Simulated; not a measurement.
# Cu2O3: one candidate structure, part 3 of 3

Aim: relax Cu2O3 from this start, tetradymite type (R-3m, No. 166), and see where it ends.

DFT PBE, scalar-relativistic, plane waves, PAW. The steps go on from the part before.

### 4 Relaxing cell and atoms

Input file input.yaml:

```yaml
crystal:
  lattice:
    - [1.4920680088, 0.8614458666, 7.1658324124]
    - [-1.4920680088, 0.8614458666, 7.1658324124]
    - [0.0, -1.7228917331, 7.1658324124]
  atoms:
    - { symbol: Cu, position: [0.3940058216, 0.3940058216, 0.3940058216], spin: 0.35 }
    - { symbol: Cu, position: [0.6059941784, 0.6059941784, 0.6059941784], spin: 0.35 }
    - { symbol: O, position: [0.0, 0.0, 0.0] }
    - { symbol: O, position: [0.2341291193, 0.2341291193, 0.2341291193], spin: 0.3 }
    - { symbol: O, position: [0.7658708807, 0.7658708807, 0.7658708807], spin: 0.3 }
basis:
  ecutwfc: 420
kpoints:
  mp_grid: { grid: [12, 12, 12] }
hamiltonian:
  xc: pbe
scf:
  occupations: { method: gaussian, width: 0.1 }
output:
  forces: true
  stress: true
  eigenvalues: true
  populations: true
magnetization:
  spin_polarized: true
relax:
  adjacent_minimum: "off"
  f_tol: 0.01
  max_steps: 80
  cell: { stress_tol: 0.05 }
```

Run with:

```bash
$ dft run input.yaml --threads 1 --pin off --max-ram 2560MiB --backend cpu --events-out ev --progress --plain --runs-dir out
```

Output:

```text
Warning: RAYON_NUM_THREADS=1 ignored (pool sized by the plan → 1); use --threads N
basis.fft_grid_basis auto: the FFT boxes are laid along the combinations [[1, 0, -1], [0, 1, -1], [0, 0, 1]] of the cell's own vectors, 2.984, 2.984 and 7.370 Å long. The dense box has 20×20×50 points. Along the cell's own vectors, as sized, it would have 50×50×50, 6.25 times as many. Of the 12 symmetry operations that the crystal satisfies within crystal.symmetry.tolerance (time reversal apart; of a slab, those that keep its plane) the dense box along the cell's own vectors carries 12, and the one as laid loses 8 of those. basis.fft_grid_basis: typed keeps the cell's own vectors: state it where this run's energies or levels are differenced outside the engine with another run's, or held beside a run that keeps those vectors.
Engine: dft, aarch64-unknown-linux-gnu
Pseudopotentials: kind: paw
Pseudopotential: Cu, paw, valence charge 19, recommended cutoff 420 eV (normal), Cu.paw
Pseudopotential: O, paw, valence charge 6, recommended cutoff 420 eV (normal), O.paw
Functional definition: PBE
  parameter kappa = 0.804
  parameter beta = 0.06672455060314922
  exchange = pbe_x(kappa = kappa, mu = beta*pi^2/3)
  correlation = pbe_c(beta = beta)
Crystal: 5 atoms, lattice volume = 55.263 Å³
Basis set: ecut = 420 eV, 1043 PW (Γ), FFT grids on a1−a3, a2−a3, a3, exchange–correlation on 40×40×100 points (8 copies of the dense FFT grid, shifted against one another)
Bands: 35, of which v1, the nominal top of the filled ones, is band 28 counted from 1 (27 counted from 0)
Symmetry: 12 space group operations
Space group: R-3m (ITA 166), of the structure as read, at distance tolerance 3.8e-5 Å
Magnetic group: BNS 166.97 (UNI 1327), of the structure as read, at distance tolerance 3.8e-5 Å
k-points: 189 of 1728
Non-local potential: Cu, projectors of the file, l = 0: 3, l = 1: 2, l = 2: 3, l = 3: 1
Non-local potential: O, projectors of the file, l = 0: 2, l = 1: 2, l = 2: 1
PAW form: soft (Blöchl's): semilocal exchange-correlation on the pseudo side does not see the compensation charge
PAW one-centre angular grid: Cu, 590 points (default); XC on 64 Gauss nodes
PAW one-centre angular grid: O, 110 points (default); XC on 64 Gauss nodes
Initial density: superposition of atomic densities (chi_scale 0.1, normalization cell, long waves kept (reshape's long-wave potential 0.75 eV rms))
Starting moments: Σ|m| = 1.3 μB on 4 of 5 sites
Initial wavefunctions: pseudopotential atomic-orbital guess
Functional: x = pbe(κ = 0.804, μ = 0.2195149727645171), c = pbe(β = 0.06672455060314922)
SCF iter   1: F=—  HF=-14946.008024 eV  |F-HF|=—  |Δ(HF+E_count)|=         —  Δρ=3.74e-2 (↑3.19e-2 ↓3.74e-2)  dr2=2.62e0  dr2_m=1.10e-1  M=0.929 μB ∫|m|=0.936 μB  β_m=0.30  ethr=3.10e-3  ⟨swp⟩=5.9  Hψ=47598  notcnv=0  defer=44
preconditioner: auto → none  [metal: Δε(μ)=0.001 eV  Ē_g=12.973 eV  σ=0.100 eV  W_gap=0.00  n_scr=24 (ndim 8)  ℏωp=31.6 eV  f_vac=0.154  D(μ)=5.53/eV (n_scr^D=62)  sad-step TF]
SCF iter   2: F=—  HF=-14946.049084 eV  |F-HF|=—  |Δ(HF+E_count)|=   4.11e-2  Δρ=2.99e-2 (↑2.99e-2 ↓2.31e-2)  dr2=7.40e-1  dr2_m=3.64e-2  M=0.861 μB ∫|m|=0.875 μB  β_m=0.30  ethr=3.10e-3  ⟨swp⟩=2.0  Hψ=18157  notcnv=0  defer=525
SCF iter   3: F=—  HF=-14946.125490 eV  |F-HF|=—  |Δ(HF+E_count)|=   7.64e-2  Δρ=2.01e-2 (↑1.77e-2 ↓2.01e-2)  dr2=3.67e-1  dr2_m=4.34e-2  M=0.752 μB ∫|m|=0.771 μB  β_m=0.30  ethr=1.32e-3  ⟨swp⟩=2.1  Hψ=20954  notcnv=0  defer=527
SCF iter   4: F=—  HF=-14946.187878 eV  |F-HF|=—  |Δ(HF+E_count)|=   6.24e-2  Δρ=1.97e-2 (↑1.97e-2 ↓1.54e-2)  dr2=4.09e-1  dr2_m=8.59e-3  M=0.827 μB ∫|m|=0.844 μB  β_m=0.30  ethr=6.56e-4  ⟨swp⟩=2.6  Hψ=23863  notcnv=0  defer=555
SCF iter   5: F=—  HF=-14946.243436 eV  |F-HF|=—  |Δ(HF+E_count)|=   5.56e-2  Δρ=9.99e-3 (↑9.99e-3 ↓5.61e-3)  dr2=4.86e-2  dr2_m=9.21e-3  M=0.776 μB ∫|m|=0.796 μB  β_m=0.30  ethr=6.56e-4  ⟨swp⟩=3.0  Hψ=20378  notcnv=0  defer=554
SCF iter   6: F=—  HF=-14946.276815 eV  |F-HF|=—  |Δ(HF+E_count)|=   3.34e-2  Δρ=5.03e-3 (↑5.03e-3 ↓2.99e-3)  dr2=5.93e-3  dr2_m=7.06e-3  M=0.746 μB ∫|m|=0.767 μB  β_m=0.30  ethr=8.67e-5  ⟨swp⟩=2.5  Hψ=23113  notcnv=0  defer=546
SCF iter   7: F=—  HF=-14946.277009 eV  |F-HF|=—  |Δ(HF+E_count)|=   1.94e-4  Δρ=3.83e-3 (↑3.83e-3 ↓2.51e-3)  dr2=1.20e-3  dr2_m=4.92e-3  M=0.732 μB ∫|m|=0.753 μB  β_m=0.30  ethr=1.06e-5  ⟨swp⟩=1.0  Hψ=12883  notcnv=0  defer=546
SCF iter   8: F=—  HF=-14946.277537 eV  |F-HF|=—  |Δ(HF+E_count)|=   5.28e-4  Δρ=2.98e-3 (↑2.98e-3 ↓2.57e-3)  dr2=1.30e-4  dr2_m=3.87e-3  M=0.713 μB ∫|m|=0.734 μB  β_m=0.30  ethr=2.14e-6  ⟨swp⟩=1.0  Hψ=12935  notcnv=0  defer=543
SCF iter   9: F=—  HF=-14946.277994 eV  |F-HF|=—  |Δ(HF+E_count)|=   4.57e-4  Δρ=2.60e-3 (↑2.33e-3 ↓2.60e-3)  dr2=5.87e-5  dr2_m=3.06e-3  M=0.697 μB ∫|m|=0.718 μB  β_m=0.30  ethr=2.32e-7  ⟨swp⟩=2.0  Hψ=18395  notcnv=0  defer=543
SCF iter  10: F=—  HF=-14946.278337 eV  |F-HF|=—  |Δ(HF+E_count)|=   3.43e-4  Δρ=2.23e-3 (↑2.14e-3 ↓2.23e-3)  dr2=8.23e-6  dr2_m=2.42e-3  M=0.682 μB ∫|m|=0.703 μB  β_m=0.30  ethr=1.05e-7  ⟨swp⟩=1.9  Hψ=17454  notcnv=0  defer=543
SCF iter  11: F=—  HF=-14946.278613 eV  |F-HF|=—  |Δ(HF+E_count)|=   2.76e-4  Δρ=2.00e-3 (↑1.95e-3 ↓2.00e-3)  dr2=2.80e-6  dr2_m=1.98e-3  M=0.668 μB ∫|m|=0.689 μB  β_m=0.30  ethr=1.47e-8  ⟨swp⟩=2.1  Hψ=21070  notcnv=0  defer=543
SCF iter  12: F=—  HF=-14946.278840 eV  |F-HF|=—  |Δ(HF+E_count)|=   2.27e-4  Δρ=1.81e-3 (↑1.81e-3 ↓1.78e-3)  dr2=8.78e-7  dr2_m=1.63e-3  M=0.656 μB ∫|m|=0.676 μB  β_m=0.30  ethr=5.00e-9  ⟨swp⟩=3.6  Hψ=30141  notcnv=0  defer=543
Mixer restart at iter 12: flushing history
spin-set hold released at iteration 12 (site moments contracting): the magnetisation degrees of freedom join the quasi-Newton model from the next iteration; the mixer history was flushed
SCF iter  13: F=—  HF=-14946.279031 eV  |F-HF|=—  |Δ(HF+E_count)|=   1.91e-4  Δρ=1.67e-3 (↑1.64e-3 ↓1.67e-3)  dr2=4.42e-6  dr2_m=1.39e-3  M=0.643 μB ∫|m|=0.663 μB  β_m=0.20  ethr=1.57e-9  ⟨swp⟩=3.0  Hψ=28735  notcnv=0  defer=543
SCF iter  14: F=—  HF=-14946.279765 eV  |F-HF|=—  |Δ(HF+E_count)|=   7.34e-4  Δρ=1.64e-3 (↑1.64e-3 ↓1.02e-3)  dr2=1.72e-3  dr2_m=6.73e-4  M=0.605 μB ∫|m|=0.623 μB  β_m=0.23  ethr=1.57e-9  ⟨swp⟩=4.0  Hψ=36367  notcnv=0  defer=543
SCF iter  15: F=—  HF=-14946.280132 eV  |F-HF|=—  |Δ(HF+E_count)|=   3.67e-4  Δρ=6.69e-4 (↑6.69e-4 ↓6.02e-4)  dr2=8.22e-5  dr2_m=1.90e-4  M=0.532 μB ∫|m|=0.548 μB  β_m=0.36  ethr=1.57e-9  ⟨swp⟩=4.0  Hψ=37016  notcnv=0  defer=539
SCF iter  16: F=—  HF=-14946.280394 eV  |F-HF|=—  |Δ(HF+E_count)|=   2.63e-4  Δρ=6.61e-4 (↑4.89e-4 ↓6.61e-4)  dr2=3.67e-4  dr2_m=7.98e-5  M=0.477 μB ∫|m|=0.491 μB  β_m=0.33  ethr=1.57e-9  ⟨swp⟩=4.1  Hψ=37098  notcnv=0  defer=539
SCF iter  17: F=—  HF=-14946.280395 eV  |F-HF|=—  |Δ(HF+E_count)|=   4.35e-7  Δρ=3.82e-4 (↑3.82e-4 ↓3.53e-4)  dr2=1.55e-5  dr2_m=6.52e-5  M=0.463 μB ∫|m|=0.476 μB  β_m=0.17  ethr=1.57e-9  ⟨swp⟩=3.1  Hψ=30688  notcnv=0  defer=539
SCF iter  18: F=—  HF=-14946.280457 eV  |F-HF|=—  |Δ(HF+E_count)|=   6.25e-5  Δρ=3.52e-4 (↑2.63e-4 ↓3.52e-4)  dr2=6.10e-6  dr2_m=4.63e-5  M=0.437 μB ∫|m|=0.448 μB  β_m=0.72  ethr=1.57e-9  ⟨swp⟩=3.1  Hψ=31362  notcnv=0  defer=539
SCF iter  19: F=—  HF=-14946.280529 eV  |F-HF|=—  |Δ(HF+E_count)|=   7.16e-5  Δρ=2.39e-4 (↑2.39e-4 ↓1.78e-4)  dr2=7.09e-6  dr2_m=2.01e-5  M=0.393 μB ∫|m|=0.403 μB  β_m=0.86  ethr=1.57e-9  ⟨swp⟩=3.5  Hψ=34019  notcnv=0  defer=539
SCF iter  20: F=—  HF=-14946.280547 eV  |F-HF|=—  |Δ(HF+E_count)|=   1.83e-5  Δρ=1.56e-4 (↑1.16e-4 ↓1.56e-4)  dr2=1.24e-5  dr2_m=4.41e-6  M=0.363 μB ∫|m|=0.372 μB  β_m=0.83  ethr=1.57e-9  ⟨swp⟩=3.6  Hψ=32395  notcnv=0  defer=539
SCF iter  21: F=—  HF=-14946.280543 eV  |F-HF|=—  |Δ(HF+E_count)|=   3.74e-6  Δρ=3.69e-5 (↑2.42e-5 ↓3.69e-5)  dr2=5.69e-7  dr2_m=3.67e-7  M=0.355 μB ∫|m|=0.364 μB  β_m=0.81  ethr=1.57e-9  ⟨swp⟩=3.0  Hψ=27589  notcnv=0  defer=539
SCF iter  22: F=—  HF=-14946.280544 eV  |F-HF|=—  |Δ(HF+E_count)|=   7.62e-7  Δρ=1.66e-5 (↑1.63e-5 ↓1.66e-5)  dr2=3.44e-8  dr2_m=1.27e-7  M=0.360 μB ∫|m|=0.369 μB  β_m=0.83  ethr=1.79e-10  ⟨swp⟩=8.2  Hψ=63737  notcnv=0
SCF iter  23: F=—  HF=-14946.280544 eV  |F-HF|=—  |Δ(HF+E_count)|=   3.95e-7  Δρ=1.65e-5 (↑1.35e-5 ↓1.65e-5)  dr2=5.49e-7  dr2_m=3.66e-8  M=0.364 μB ∫|m|=0.373 μB  β_m=0.53  ethr=6.14e-11  ⟨swp⟩=5.8  Hψ=54799  notcnv=0  recentre
SCF iter  24: F=—  HF=-14946.280544 eV  |F-HF|=—  |Δ(HF+E_count)|=   2.33e-8  Δρ=5.92e-6 (↑5.92e-6 ↓4.91e-6)  dr2=7.09e-8  dr2_m=2.74e-9  M=0.367 μB ∫|m|=0.376 μB  β_m=0.47  ethr=6.14e-11  ⟨swp⟩=2.9  Hψ=55008  notcnv=0
SCF iter  25: F=—  HF=-14946.280544 eV  |F-HF|=—  |Δ(HF+E_count)|=   3.04e-9  Δρ=3.41e-6 (↑2.12e-6 ↓3.41e-6)  dr2=1.37e-8  dr2_m=8.65e-10  M=0.367 μB ∫|m|=0.376 μB  β_m=0.40  ethr=6.14e-11  ⟨swp⟩=3.1  Hψ=32328  notcnv=0
SCF iter  26: F=—  HF=-14946.280544 eV  |F-HF|=—  |Δ(HF+E_count)|=   1.25e-9  Δρ=1.22e-6 (↑1.17e-6 ↓1.22e-6)  dr2=9.95e-10  dr2_m=4.45e-10  M=0.367 μB ∫|m|=0.376 μB  β_m=0.48  ethr=2.45e-11  ⟨swp⟩=3.0  Hψ=30248  notcnv=0
SCF iter  27: F=-14946.280544 eV  HF=-14946.280544 eV  |F-HF|=9.82e-11  |Δ(HF+E_count)|=  1.91e-10  Δρ=4.83e-7 (↑4.06e-7 ↓4.83e-7)  dr2=1.86e-11  dr2_m=9.12e-11  M=0.367 μB ∫|m|=0.376 μB  ethr=1.78e-12  ⟨swp⟩=2.1  Hψ=25396  notcnv=0
SCF 1 converged in 27 iterations: F = -14946.280544 eV  dr2 = 1.86e-11
relax step   1: F+E_penalty+E_count = -14946.28054448 eV  Δ(F+E_penalty+E_count) = +0.000e0 eV  max|allowed force component| = 7.069e-2 eV/Å  Δτ_max = 0.0000 Å  P = -0.730 GPa  Ω = 55.263 Å³  (27 SCF iters, dr2 threshold 1.00e-7 eV, accepted)
[... from here on, the SCF cycles and remarks between the steps are left out ...]
relax step   2: F+E_penalty+E_count = -14946.28368306 eV  Δ(F+E_penalty+E_count) = -3.139e-3 eV  max|allowed force component| = 3.492e-2 eV/Å  Δτ_max = 0.0080 Å  P = -0.361 GPa  Ω = 54.883 Å³  energy of the carried Pulay correction = +1.729e-3 eV  (15 SCF iters, dr2 threshold 5.00e-7 eV, accepted)
relax step   3: F+E_penalty+E_count = -14946.28697179 eV  Δ(F+E_penalty+E_count) = -3.289e-3 eV  max|allowed force component| = 5.450e-3 eV/Å  Δτ_max = 0.0164 Å  P = +0.065 GPa  Ω = 54.298 Å³  energy of the carried Pulay correction = +4.410e-3 eV  (19 SCF iters, dr2 threshold 5.00e-7 eV, accepted)
relax step   4: F+E_penalty+E_count = -14946.28714964 eV  Δ(F+E_penalty+E_count) = -1.779e-4 eV  max|allowed force component| = 3.197e-3 eV/Å  Δτ_max = 0.0022 Å  P = +0.030 GPa  Ω = 54.262 Å³  energy of the carried Pulay correction = +4.577e-3 eV  (9 SCF iters, dr2 threshold 1.15e-8 eV, accepted)
relax step   5: F+E_penalty+E_count = -14946.28311483 eV  Δ(F+E_penalty+E_count) = +4.035e-3 eV  max|allowed force component| = 3.638e-3 eV/Å  Δτ_max = 0.0000 Å  P = -0.088 GPa  Ω = 54.262 Å³  stress off target by 1.73e-1 GPa  SCF on the basis re-selected at this cell (its energy is not comparable with the rows above)  (16 SCF iters)
relax step   6: F+E_penalty+E_count = -14946.28649417 eV  Δ(F+E_penalty+E_count) = -3.379e-3 eV  max|allowed force component| = 9.879e-3 eV/Å  Δτ_max = 0.0255 Å  P = +0.022 GPa  Ω = 53.626 Å³  energy of the carried Pulay correction = +2.986e-3 eV  (24 SCF iters, dr2 threshold 7.45e-8 eV, accepted)
relax step   7: F+E_penalty+E_count = -14946.28619660 eV  Δ(F+E_penalty+E_count) = +2.976e-4 eV  max|allowed force component| = 4.365e-3 eV/Å  Δτ_max = 0.0023 Å  P = -0.003 GPa  Ω = 53.693 Å³  energy of the carried Pulay correction = +2.673e-3 eV  (9 SCF iters, dr2 threshold 8.46e-9 eV, accepted)
relax step   8: F+E_penalty+E_count = -14946.28374619 eV  Δ(F+E_penalty+E_count) = +2.450e-3 eV  max|allowed force component| = 3.961e-3 eV/Å  Δτ_max = 0.0000 Å  P = -0.043 GPa  Ω = 53.693 Å³  stress off target by 1.09e-1 GPa  SCF on the basis re-selected at this cell (its energy is not comparable with the rows above)  (8 SCF iters)
relax step   9: F+E_penalty+E_count = -14946.28500168 eV  Δ(F+E_penalty+E_count) = -1.255e-3 eV  max|allowed force component| = 5.453e-3 eV/Å  Δτ_max = 0.0100 Å  P = -0.003 GPa  Ω = 53.448 Å³  energy of the carried Pulay correction = +1.163e-3 eV  (10 SCF iters, dr2 threshold 2.95e-8 eV, accepted)
relax step  10: F+E_penalty+E_count = -14946.28386113 eV  Δ(F+E_penalty+E_count) = +1.141e-3 eV  max|allowed force component| = 5.269e-3 eV/Å  Δτ_max = 0.0000 Å  P = -0.013 GPa  Ω = 53.448 Å³  stress off target by 4.62e-2 GPa  SCF on the basis re-selected at this cell (its energy is not comparable with the rows above)  (8 SCF iters)
basis re-selected at this cell: Δ(F+E_penalty+E_count) = +1.141e-3 eV, ΔP = -0.010 GPa vs the last step (what re-selecting the basis moved, of the pressure what is left beyond the Pulay correction that the steps carried, after the strain that the cell walked since its last selection, with what the two solves' SCF thresholds leave and, on support functions, any second-order correction that the steps lacked; it is no measure of the basis error at this ecutwfc). This SCF's stress stands 4.62e-2 GPa from its target on what of the cell is left free (relax.cell.stress_tol is 5.00e-2 GPa) and its largest allowed force component is 5.27e-3 eV/Å (relax.f_tol is 1.00e-2 eV/Å): within both. The SCF that opened basis_selection 3 on the relax_step rows held site moments apart from the step before it or from the last such SCF, and the relaxation stands in the state that it held: that need not be the state that the run set out in. Its row bears moments_apart
SCF converged after 8 iterations
Magnetization: 0.0007 μB (28.0004 up, 27.9996 down)
Absolute magnetization: 0.0007 μB (∫|ρ↑−ρ↓|, with the PAW one-centre terms)
Spin contamination: 0.0000 ħ² per cell (⟨S²⟩ above its minimum at these occupations)
Per-site moments (μB) at R_I (Å): [(0.00016534183334435194, 0.7877339545170722), (0.00016534183334431508, 0.787733954517073), (5.62907645591432e-5, 0.8898753607458963), (0.00014724828259187964, 0.787733954517073), (0.00014724828259188118, 0.7877339545170722)]
Free energy (F): -14946.283861 eV
Harris-Foulkes:  -14946.283861 eV  (|F-HF|=3.64e-12)
Internal energy: -14946.257321 eV  (E = F + TS)
E sigma→0 (E₀):  -14946.270591 eV
Entropy (-TS):   -0.026540 eV (-5.308 meV/atom)
Fermi energy:    8.749220 eV
--- Per-component energies (eV) ---
  E_band       = -1028.009474
  E_kinetic    = 1108.067411
  E_local      = -12187.818465  (includes V_loc(G=0)·N_el)
  E_nonlocal   = 910.179046
  E_hartree    = 5312.456026
  E_xc         = -396.692205
  E_vxc        = -508.563983  (∫ρ·V_xc dr)
  E_paw        = -3780.277395  (= ΣΔE_a)
  E_vpaw       = -974.793109  (= ΣTr[D̂ρ^β])
  E_aug_tail   = 0.007405  (compensation charges beyond the density's cutoff)
  E_ewald      = -5912.179145
  E_smearing   = -0.026540  (= −TS)
  E_closure    = 0.000000  (closes the sum)
  Σ components = -14946.283861   (vs F -14946.283861, Δ=0.00e0)
--- Forces (eV/Å), atoms counted from 1 ---
  atom   1  Cu     0.00000000    -0.00000000    -0.00526946
  atom   2  Cu     0.00000000     0.00000000     0.00526946
  atom   3  O      0.00000000     0.00000000    -0.00000000
  atom   4  O      0.00000000    -0.00000000    -0.00313149
  atom   5  O      0.00000000     0.00000000     0.00313149
  max |Σ_I F_I| component: 2.31e-18 eV/Å
--- Stress (GPa, compression-positive) ---
        0.003567       0.000000       0.000000
       -0.000000       0.003567      -0.000000
        0.000000      -0.000000      -0.046184
  P = ⅓ Tr σ = -0.0130 GPa (-0.130 kbar)
--- Band table (eV; the first three rows and the last of 378) ---
  k-point 0 ↑: bands = ["-104.3999", "-104.3997", "-61.7988", "-61.7988", "-61.7983", "-61.7983", "-61.6337", "-61.6291", "-10.6650", "-9.4078", "-8.8702", "2.7809", "3.3338", "3.3338", "3.8490", "3.8490", "4.1155", "5.7913", "5.7913", "5.9098", "5.9098", "6.1049", "6.8039", "6.8039", "7.1360", "8.3985", "9.1031", "9.1031", "9.6036", "9.6036", "12.9235", "16.3692", "16.5329", "21.8609", "22.7830"]
[... 3 lines left out ...]
--- Relaxed structure (7 steps of the walk, 7 accepted, 3 SCFs on fresh bases) ---
  F+E_penalty+E_count = -14946.28386113 eV   max|allowed force component| = 5.269e-3 eV/Å   (the final SCF, on the basis selected at the relaxed cell)
  cell:  # Å, volume = 53.4475 Å³
    - [1.4933724321687962, 0.8621989757291121, 6.918323164235705]
    - [-1.4933724321687962, 0.8621989757291121, 6.918323164235705]
    - [1.1948677893586489e-33, -1.7243979514099508, 6.918323164241722]
  atoms:
    - { symbol: Cu, position: [0.39578857190050454, 0.39578857190050454, 0.3957885719005046] }
    - { symbol: Cu, position: [0.6042114280994954, 0.6042114280994954, 0.6042114280994954] }
    - { symbol: O, position: [3.63123928131176e-20, 3.6312392813116575e-20, 3.631239281499508e-20] }
    - { symbol: O, position: [0.23134464800361326, 0.23134464800361326, 0.2313446480036133] }
    - { symbol: O, position: [0.7686553519963866, 0.7686553519963866, 0.7686553519963867] }
--- Löwdin populations: 5 sites ---
  site symbol       q [e]    m [muB]
     0     Cu     17.7145     0.0001
     1     Cu     17.7145     0.0001
     2      O      6.8410     0.0001
     3      O      6.7125     0.0002
     4      O      6.7125     0.0002
  spilling = 0.005444 (of n_electrons = 56.000000)
```

Run time: 12 min. Hardware: 1 thread of Arm Neoverse V1, shared host; peak memory 0.72 GiB.

Step by step:

| step | energy from step 1 (eV/cell) | largest force component (eV/Å) | pressure (GPa) | volume (Å³) |
| --- | --- | --- | --- | --- |
| 1 | 0.0000 | 0.0707 | -0.73 | 55.26 |
| 2 | -0.0031 | 0.0349 | -0.36 | 54.88 |
| 3 | -0.0064 | 0.0054 | 0.07 | 54.30 |
| 4 | -0.0066 | 0.0032 | 0.03 | 54.26 |
| 5 | -0.0026 | 0.0036 | -0.09 | 54.26 |
| 6 | -0.0060 | 0.0099 | 0.02 | 53.63 |
| 7 | -0.0057 | 0.0044 | 0.00 | 53.69 |
| 8 | -0.0032 | 0.0040 | -0.04 | 53.69 |
| 9 | -0.0045 | 0.0055 | 0.00 | 53.45 |
| 10 | -0.0033 | 0.0053 | -0.01 | 53.45 |

Step 1 is the start. Steps 5, 8, 10 each repeat the geometry before them on a plane-wave basis chosen anew, so the energy can jump there without any move.

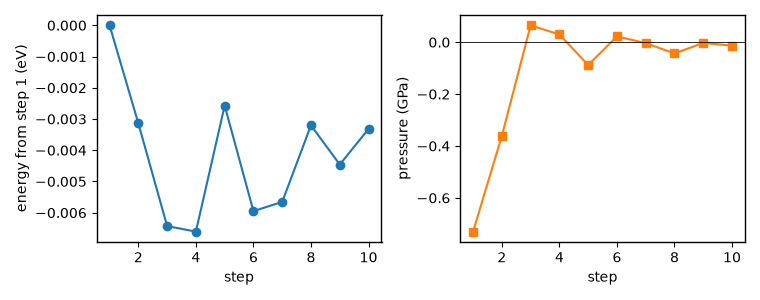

Energy and pressure along the relaxation.

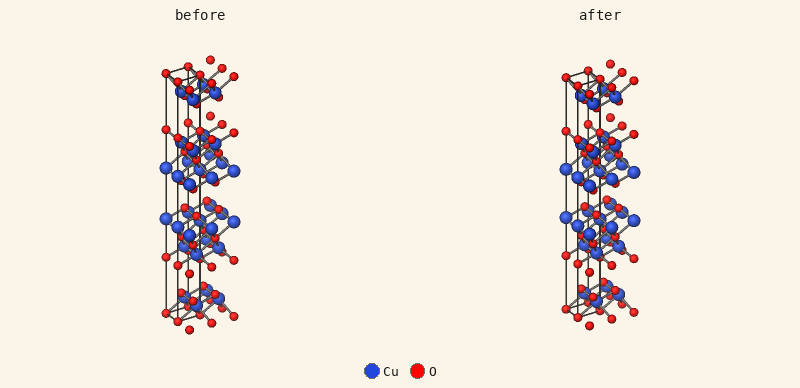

Before and after, at one scale.

Lengths and angles in the start's conventional setting:

|  | before | after | change |
| --- | --- | --- | --- |
| a (Å) | 2.984 | 2.987 | +0.1 % |
| b (Å) | 2.984 | 2.987 | +0.1 % |
| c (Å) | 21.497 | 20.755 | -3.5 % |
| volume (Å³/atom) | 11.05 | 10.69 | -3.3 % |
| shortest distance (Å) | 1.912 | 1.910 | -0.1 % |
| space group (0.01 Å) | R-3m | R-3m | same |

Forces and stress were held to the start's 12 operations: a distortion of lower symmetry was not tested.

Site by site:

```csv
atom,Löwdin electrons
Cu1,17.71
Cu2,17.71
O3,6.84
O4,6.71
O5,6.71
```

The Löwdin counts miss 0.30 of the 56 electrons, which the atomic orbitals do not span, so they are no charges.

### 5 Results

What follows sums up all 3 parts. Changes of volume or cell count from the first structure of part 1.

Formation energies count from the elements, computed with the same settings in runs not shown here.

```
                          quantity                                                                        value
               cell (conventional)  a = 2.987 Å, b = 2.987 Å, c = 20.755 Å, α = 90.00°, β = 90.00°, γ = 120.00°
                       space group                                                               R-3m (No. 166)
                            volume                                                                10.69 Å³/atom
                   gap on the mesh                                                                 none (metal)
formation energy from the elements                                                               -0.203 eV/atom
```

The space group stayed R-3m, and from the first guess the volume went from 13.59 to 10.69 Å³/atom. With -0.20 eV/atom it lies under the elements, which doesn't yet make it stable against other compounds of them.
